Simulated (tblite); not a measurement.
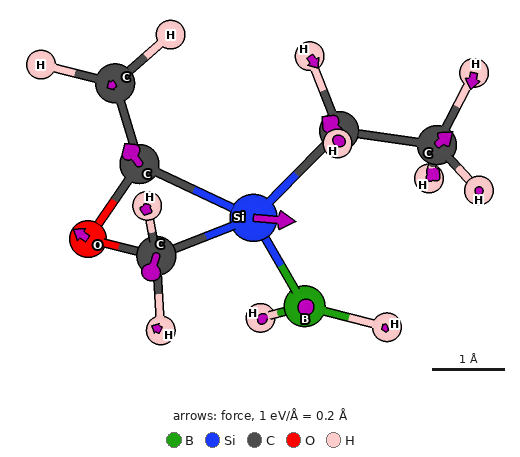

Starting geometry of C$_{5}$H$_{11}$BOSi with the computed forces as purple arrows. Style: ball-and-stick. Shown at a tilt.

Method: GFN2-xTB geometry optimisation, gas phase in tblite. 

Question: What follows when this structure is relaxed?

Answer: It isn't relaxed: the largest force vector, on a C atom, is 3.87 eV/Å. The final displacements have little in common with the starting forces (cosine between the two patterns 0.18). After 256 geometry steps the energy has fallen by 29.7 kcal/mol. An H atom moves most after the best rigid fit: 1.80 Å. By element the largest moves are H 1.80 Å, O 0.75 Å, C 0.63 Å, B 0.31 Å, Si 0.19 Å. Some distances before and after: C–Si 1.818 → 1.948 Å, C–Si 1.812 → 1.923 Å, C–Si 1.864 → 1.921 Å, C–O 1.391 → 1.437 Å. Among the angles between lasting bonds that change: C–O–C 93.1° → 102.6°, O–C–C 133.9° → 124.8°, O–C–H 116.1° → 109.3°. Among other motions, torsion angles change about B–Si by about 90°, C–Si by about 50°, C–C by about 35°.

The GFN2-xTB geometry optimisation behind this (19 atoms in its input) took 3.4 s on one thread of Arm Neoverse N1, with a peak memory of 0.18 GiB. The host was shared, so the time is rough.
